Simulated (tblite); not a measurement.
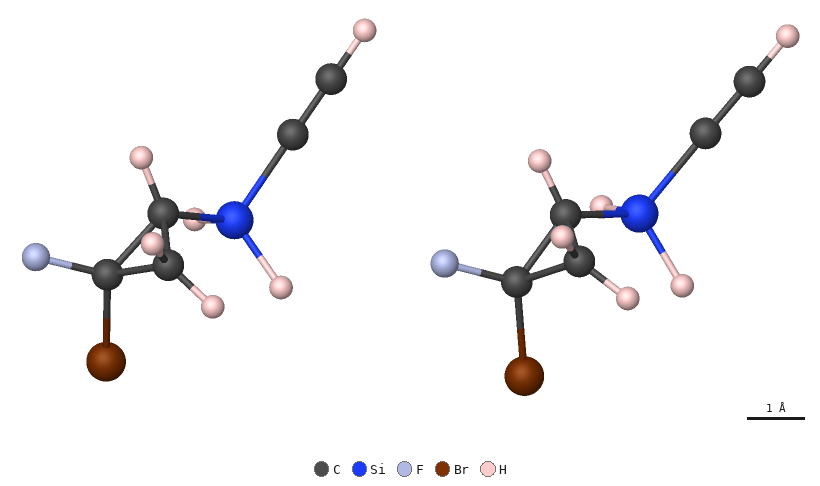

Two geometries of C5H6BrFSi, drawn at one scale. One is the start of a relaxation, the other its converged end. The picture is a ball-and-stick view, seen from a free direction.

The calculation used tblite 0.8.0, GFN2-xTB geometry optimisation, gas phase. 

> Which geometry has the lower energy?

The left one is the relaxed one. Over 104 geometry steps the energy falls by 18.8 kJ/mol. The Br atom moves most after the best rigid fit: 0.41 Å. By element the largest moves are Br 0.41 Å, H 0.28 Å, C 0.18 Å, Si 0.15 Å, F 0.14 Å. Some distances before and after: Br–Si 3.611 → 3.421 Å, Br–C 1.892 → 1.933 Å, C–F 1.394 → 1.356 Å, C–C 1.515 → 1.484 Å. Bond angles that change, for instance: C–Si–C 111.4° → 104.4°, C–C–F 113.9° → 119.5°, H–Si–H 107.6° → 113.2°.

Timing: the GFN2-xTB geometry optimisation behind this (14 atoms in its input) took 2.8 s of wall time on one thread of Intel Xeon at 2.5 GHz, with a peak memory of 0.18 GiB. The host was shared, so the time is rough.
